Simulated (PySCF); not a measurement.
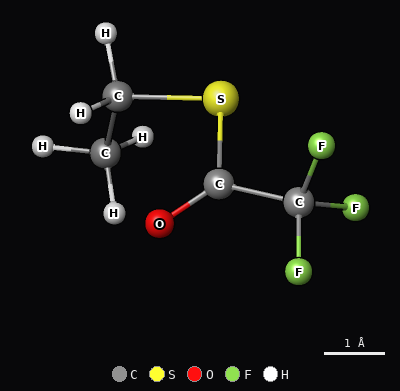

Starting structure of C₄H₅F₃OS. Style: ball-and-stick. Shown from a free direction.

The start comes from GFN2-xTB. Its atoms were then displaced at random by about 0.01 Å.

The calculation used PBE0-D3(BJ)/def2-TZVP geometry optimisation, gas phase (PySCF).

```xyz
14

C    -2.1498   -0.4627   -0.2203
C    -1.3851    0.8494   -0.2844
S     0.2703    0.5860   -0.9911
C     1.1346    0.0215    0.4395
O     0.6013   -0.1078    1.5176
C     2.5795   -0.3020    0.1552
F     3.1880   -0.8599    1.2125
F     3.2875    0.8029   -0.1675
F     2.7096   -1.1536   -0.8486
H    -1.6926   -1.1509    0.4530
H    -2.2651   -0.8851   -1.2041
H    -3.1630   -0.2298    0.1604
H    -1.8751    1.5969   -0.9474
H    -1.2474    1.2801    0.7175
```

### What does the optimiser find from here?

Over 22 geometry steps the energy falls by 0.157 eV. The largest move after the best rigid fit is that of F8, 0.94 Å. Largest moves by element: F 0.94 Å, H 0.34 Å, O 0.33 Å, S 0.24 Å, C 0.16 Å. Among the contacts that change: C4–C6 1.508 → 1.548 Å, C1–H10 1.066 → 1.090 Å, C6–F8 1.351 → 1.329 Å, S3–C4 1.764 → 1.746 Å. Among the angles between lasting bonds that change: O5–C4–C6 124.6° → 119.3°, S3–C4–O5 122.7° → 126.5°, H10–C1–H11 111.7° → 108.6°. Among other motions, groups turn about C4–C6 by about 55°. The run took 5.2 min on 2 threads of AMD EPYC 9R45 96-Core Processor, on a shared host.

History of the run:

| step | E − E(0), eV |
| --- | --- |
| 0 | 0.0000 |
| 1 | -0.0994 |
| 2 | -0.1003 |
| 3 | -0.1250 |
| 4 | -0.1278 |
| 5 | -0.1292 |
| 6 | -0.1305 |
| 7 | -0.1309 |
| 8 | -0.1312 |
| 9 | -0.1315 |
| 10 | -0.1328 |
| 11 | -0.1345 |
| 12 | -0.1215 |
| 13 | -0.1419 |
| 14 | -0.1439 |
| 15 | -0.1480 |
| 16 | -0.1441 |
| 17 | -0.1533 |
| 18 | -0.1546 |
| 19 | -0.1556 |
| 20 | -0.1561 |
| 21 | -0.1564 |
| 22 | -0.1565 |

Final geometry:

```xyz
14

C    -2.1786   -0.4592   -0.0713
C    -1.3746    0.7747   -0.4259
S     0.2434    0.3900   -1.1316
C     1.1164    0.1125    0.3550
O     0.6805    0.2083    1.4672
C     2.5981   -0.2880    0.1550
F     2.8170   -1.4786    0.7046
F     3.3892    0.6015    0.7452
F     2.9341   -0.3554   -1.1335
H    -1.6723   -1.0433    0.6974
H    -2.3356   -1.0942   -0.9447
H    -3.1566   -0.1642    0.3170
H    -1.8706    1.3768   -1.1895
H    -1.1976    1.4039    0.4474
```

After the run, drawn alike:

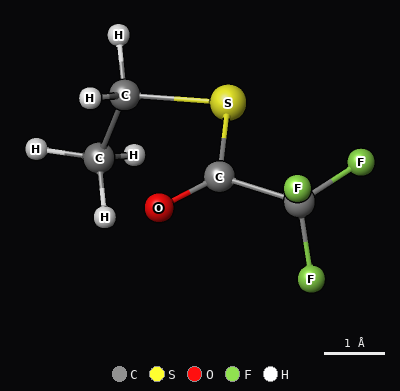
